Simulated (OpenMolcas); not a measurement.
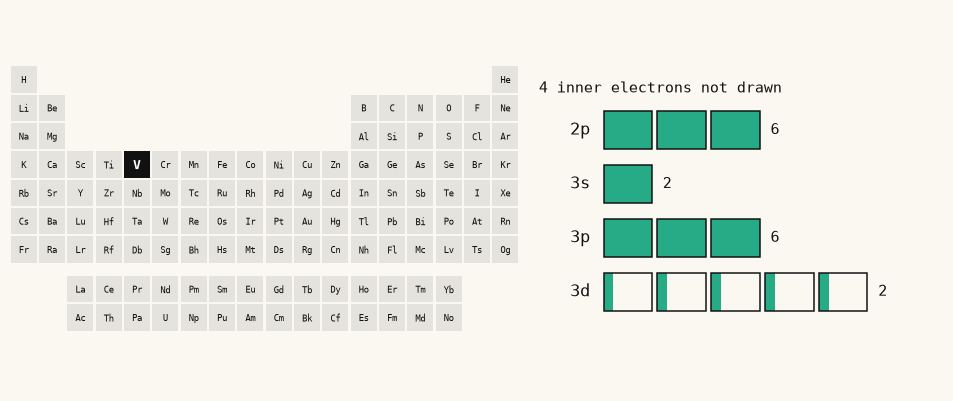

Fig. 1: Left, the place of vanadium in the periodic table; right, the outer shells of the leading configuration of the lowest level: a box for each of the 2l + 1 orbitals, shaded by the share of the shell that is filled, with the electron count at the right.

Multiconfigurational calculation, with input and output: V³⁺ complex

V³⁺ with 6 ligands (Cl; octahedron, 2.446 Å), embedded in Cs2ZrCl6 by model potentials and point charges, whose field is part of the energies. Computed at this level: state-averaged SS-CASPT2, IPEA shift 0.25, sigma2 shift 0.3 hartree, closed shells 3s 3p of the metal and the valence shells of the ligands correlated, active space 2 electrons in the shell 3d, basis ANO-RCC-VTZP on the metal and ANO-RCC-VDZP on the ligands, DKH2 scalar Hamiltonian, spin-orbit coupling by RASSI with atomic mean-field integrals (OpenMolcas).

### Input file
```
&GATEWAY
Basis set
V.ANO-RCC-VTZP.
V1 0.0 0.0 0.0 Angstrom
End of basis
Basis set
Cl.ANO-RCC-VDZP.
L1 2.446000 0.000000 0.000000 Angstrom
L2 0.000000 2.446000 0.000000 Angstrom
L3 0.000000 0.000000 2.446000 Angstrom
End of basis
Basis set
Cs.EMB-AIMP.Seijo.0s.0s.ECP.Cs2ZrCl6.
PseudoCharge
* 4 symmetry-unique lattice sites within 7.6 angstrom
End of basis
Basis set
Cl.EMB-AIMP.Seijo.0s.0s.ECP.Cs2ZrCl6.
PseudoCharge
* 12 symmetry-unique lattice sites within 7.6 angstrom
End of basis
Basis set
Zr.EMB-AIMP.Seijo.0s.0s.ECP.Cs2ZrCl6.
PseudoCharge
* 6 symmetry-unique lattice sites within 7.6 angstrom
End of basis
Symmetry
XYZ
AngMom=0.0 0.0 0.0
AMFI
RICD
XField
1385 Angstrom 0
* Evjen-weighted lattice charges
&SEWARD
&RASSCF
FileOrb=start.orb
Symmetry=1
Spin=3
nActEl=2 0 0
Inactive=30 33
Ras2=5 0
CIRoot=10 10 1
SDav=10
CIMx=300
Iter=150 100
PrWF=0.3
OrbListing=Nothing
MaxOrb=0
LevShft=1.0
>>> COPY $Project.JobIph JOB001
&RASSCF
FileOrb=start.orb
Symmetry=1
Spin=1
nActEl=2 0 0
Inactive=30 33
Ras2=5 0
CIRoot=15 15 1
SDav=15
CIMx=300
Iter=150 100
PrWF=0.3
OrbListing=Nothing
MaxOrb=0
LevShft=1.0
>>> COPY $Project.JobIph JOB002
&RASSI
NrOfJobIphs=2 10 15
1 2 3 4 5 6 7 8 9 10
1 2 3 4 5 6 7 8 9 10 11 12 13 14 15
IphNames
JOB001
JOB002
EJob
SpinOrbit
DIPRint=1.0
SOCoupling=1000.0
Subsets=2
Property=9
'ANGMOM' 1 'ANGMOM' 2 'ANGMOM' 3 'MLTPL  1' 1 'MLTPL  1' 2 'MLTPL  1' 3
'AMFI' 1 'AMFI' 2 'AMFI' 3
SOProperty=3
'ANGMOM' 1 'ANGMOM' 2 'ANGMOM' 3
>>> COPY JOB001 $Project.JobIph
&CASPT2
Multistate=10 1 2 3 4 5 6 7 8 9 10
NoMult
Frozen=17 18
IPEA=0.25
Sig2=0.3
MaxIter=60
WThr=0.0 0.3 0.05
PrWF=0.5
NoMix
>>> COPY JOB002 $Project.JobIph
&CASPT2
Multistate=15 1 2 3 4 5 6 7 8 9 10 11 12 13 14 15
NoMult
Frozen=17 18
IPEA=0.25
Sig2=0.3
MaxIter=60
WThr=0.0 0.3 0.05
PrWF=0.5
NoMix
```

The file start.orb holds starting orbitals from an earlier step. A driver script formed the levels outside the program, from RASSI's spin-orbit matrix and the CASPT2 energies (for multi-state variants, the effective Hamiltonian), averaged over the components of each term or state. The log and the time are those of the CASPT2 step.

Command:
```bash
OMP_NUM_THREADS=1 MOLCAS_MEM=2457 MOLCAS_PROJECT=a pymolcas a.inp > a.log  # once for each step of the input, in one work folder
```

### The program's output (extracts)
```
--- CASPT2 ---
Orbital specifications:
      -----------------------

      Symmetry species                           1   2
                                                ag  au
      Frozen orbitals                           17  18
      Inactive orbitals                         13  15
      Active orbitals                            5   0
      Secondary orbitals                        49  50
      Deleted orbitals                           0   0
      Number of basis functions                 84  83
Type of calculation                        SS-CASPT2
      Fock operator                              state-specific
      IPEA shift                                 0.25
      Real shift                                 0.00
      Imaginary shift                            0.00
      Sigma^2 regularizer                        0.30
      The input orbitals will be transformed to quasi-canonical
Reference energy:       -3714.1007868880
      E2 (Non-variational):      -1.3299566859
      Shift correction:          -0.0000302553
      E2 (Variational):          -1.3299869411
      Total energy:           -3715.4307738291
      Residual norm:              0.0000004642
      Reference weight:           0.67476
      Contributions to the CASPT2 correlation energy
      Active & Virtual Only:         -0.0064307025
      One Inactive Excited:          -0.1406008332
      Two Inactive Excited:          -1.1829251501
Reference energy:       -3714.1007868879
      E2 (Non-variational):      -1.3307821915
      Shift correction:          -0.0000311468
      E2 (Variational):          -1.3308133383
      Total energy:           -3715.4316002262
      Residual norm:              0.0000005074
      Reference weight:           0.67446
      Contributions to the CASPT2 correlation energy
      Active & Virtual Only:         -0.0064303602
      One Inactive Excited:          -0.1414253788
      Two Inactive Excited:          -1.1829264525
::    CASPT2 Root  1     Total energy:  -3715.43077383
::    CASPT2 Root  2     Total energy:  -3715.43160023
::    CASPT2 Root  3     Total energy:  -3715.43164681
::    CASPT2 Root  4     Total energy:  -3715.37440436
::    CASPT2 Root  5     Total energy:  -3715.37455666
::    CASPT2 Root  6     Total energy:  -3715.37439830
::    CASPT2 Root  7     Total energy:  -3715.31241077
::    CASPT2 Root  8     Total energy:  -3715.33214749
::    CASPT2 Root  9     Total energy:  -3715.33233155
::    CASPT2 Root 10     Total energy:  -3715.33233238
--- CASPT2 ---
Orbital specifications:
      -----------------------

      Symmetry species                           1   2
                                                ag  au
      Frozen orbitals                           17  18
      Inactive orbitals                         13  15
      Active orbitals                            5   0
      Secondary orbitals                        49  50
      Deleted orbitals                           0   0
      Number of basis functions                 84  83
Type of calculation                        SS-CASPT2
      Fock operator                              state-specific
      IPEA shift                                 0.25
      Real shift                                 0.00
      Imaginary shift                            0.00
      Sigma^2 regularizer                        0.30
      The input orbitals will be transformed to quasi-canonical
Reference energy:       -3714.0393562529
      E2 (Non-variational):      -1.3509341059
      Shift correction:          -0.0000154688
      E2 (Variational):          -1.3509495747
      Total energy:           -3715.3903058276
      Residual norm:              0.0000002294
      Reference weight:           0.67028
      Contributions to the CASPT2 correlation energy
      Active & Virtual Only:         -0.0134177736
      One Inactive Excited:          -0.1450738745
      Two Inactive Excited:          -1.1924424578
Reference energy:       -3714.0393562527
      E2 (Non-variational):      -1.3505935365
      Shift correction:          -0.0000165517
      E2 (Variational):          -1.3506100881
      Total energy:           -3715.3899663408
      Residual norm:              0.0000002265
      Reference weight:           0.67042
      Contributions to the CASPT2 correlation energy
      Active & Virtual Only:         -0.0134204549
      One Inactive Excited:          -0.1447353118
      Two Inactive Excited:          -1.1924377698
::    CASPT2 Root  1     Total energy:  -3715.39030583
::    CASPT2 Root  2     Total energy:  -3715.38996634
::    CASPT2 Root  3     Total energy:  -3715.38995941
::    CASPT2 Root  4     Total energy:  -3715.38674072
::    CASPT2 Root  5     Total energy:  -3715.38641788
::    CASPT2 Root  6     Total energy:  -3715.32655335
::    CASPT2 Root  7     Total energy:  -3715.32660223
::    CASPT2 Root  8     Total energy:  -3715.32660216
::    CASPT2 Root  9     Total energy:  -3715.33881041
::    CASPT2 Root 10     Total energy:  -3715.31279706
::    CASPT2 Root 11     Total energy:  -3715.31280077
::    CASPT2 Root 12     Total energy:  -3715.31284738
::    CASPT2 Root 13     Total energy:  -3715.26583327
::    CASPT2 Root 14     Total energy:  -3715.26577578
::    CASPT2 Root 15     Total energy:  -3715.20769662
```

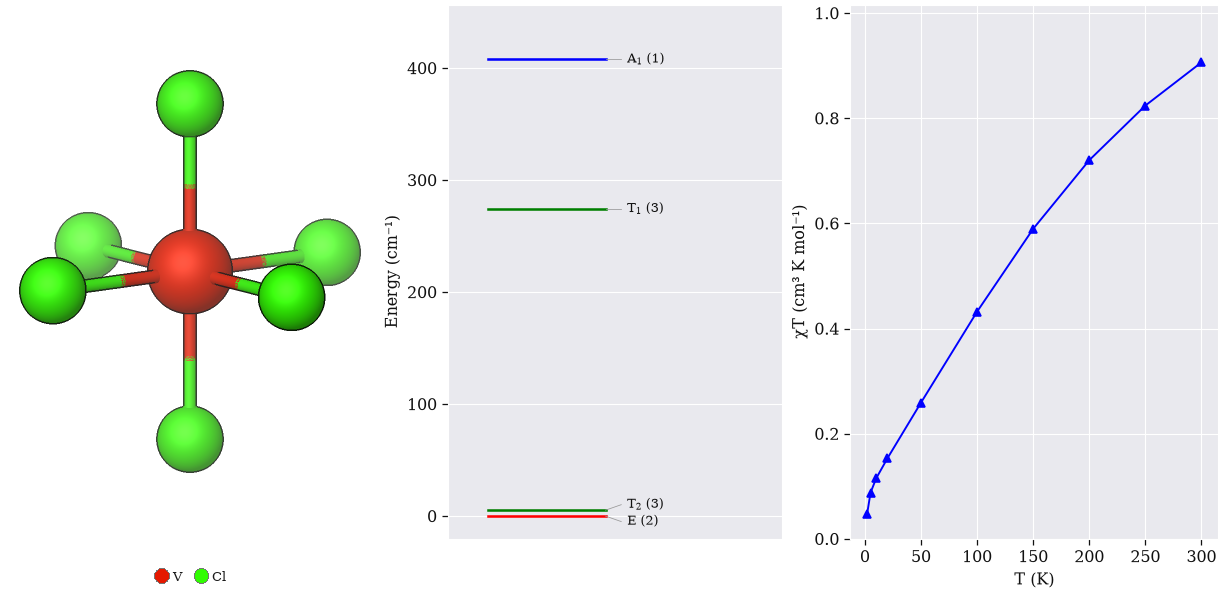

Fig. 2: V³⁺ (3d²) as a dopant in Cs₂ZrCl₆, a cluster with its 6 nearest Cl⁻ at 2.446 Å (octahedron) embedded in model potentials and point charges; the geometry was set, not optimised, and its levels and susceptibility. Labels give the representation in O, Td, D4 or D3 as the site allows (double group for half-integer spin) where it could be assigned and, in brackets, the degeneracy; spin-free states, where drawn, share the zero of the spin-orbit levels. Powder susceptibility by Van Vleck's formula. The ground level is E, doubly degenerate, 100 % from states of spin multiplicity 3. Its principal g values are all close to zero. The next level lies at 5.3 cm⁻¹ (T₂). χT is 0.0480 cm³ K mol⁻¹ at 2 K and 0.906 at 300 K, an effective moment of 2.69 μB.

### Summary

| quantity | value |
| --- | --- |
| outcome | converged |
| energy of the lowest spin-free term | −3715.43134 hartree |
| energy of the lowest spin-orbit level | −3715.43200 hartree |
| CASPT2 correlation energy | −1.3306 hartree |
| largest spread among components of a term | 191.6 cm⁻¹ |
| lowest reference weight | 0.666 |
| hardware | 1 thread of Arm Neoverse V1, 24 GiB of memory available, shared host |
| wall time | 2.1 min |
| peak memory | 0.2 GiB |

### Remarks

The components of ³T1, which symmetry makes degenerate, are split by 192 cm⁻¹ in CASPT2, and those of 2 more by over 50 cm⁻¹. This is an artefact; the levels of such states rest on averages and are uncertain by about as much. Caveats: the geometry is set by hand, with no relaxation.
